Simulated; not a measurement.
# Ba on the Ir(111) surface

Ba atoms on one face of an Ir(111) slab of four planes, one for every nine atoms of the outermost plane. The atoms were relaxed with PBE. Deeper planes are drawn paler.

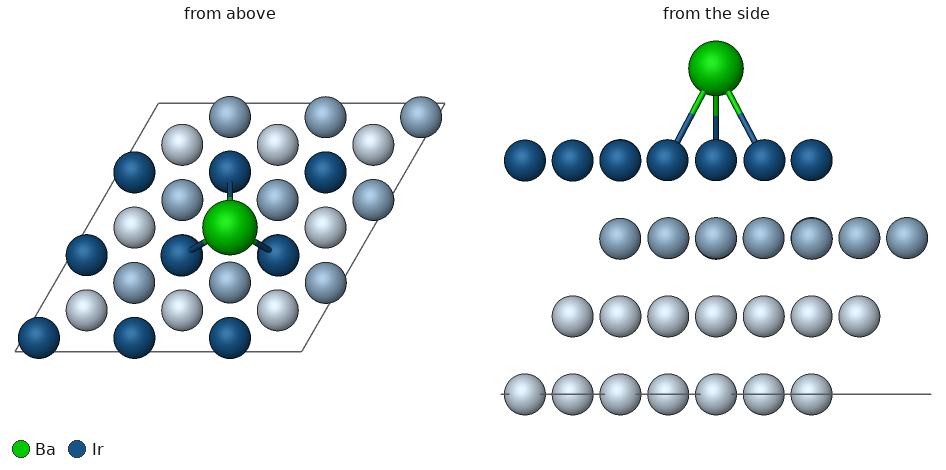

Each Ba sits in a hollow between three atoms, 2.61 Å above the outermost plane of Ir, with Ba–Ir distances of 3.06 Å. No atom of the second plane lies below it, which makes it the fcc hollow. Whether another site would be lower in energy isn't told by this run.

Measured cost: 17 min on 4 threads of Arm Neoverse V1, shared host (relaxation of atoms, PBE, BaIr36, 37 atoms, k-mesh 4×4×1, cutoff 420 eV).
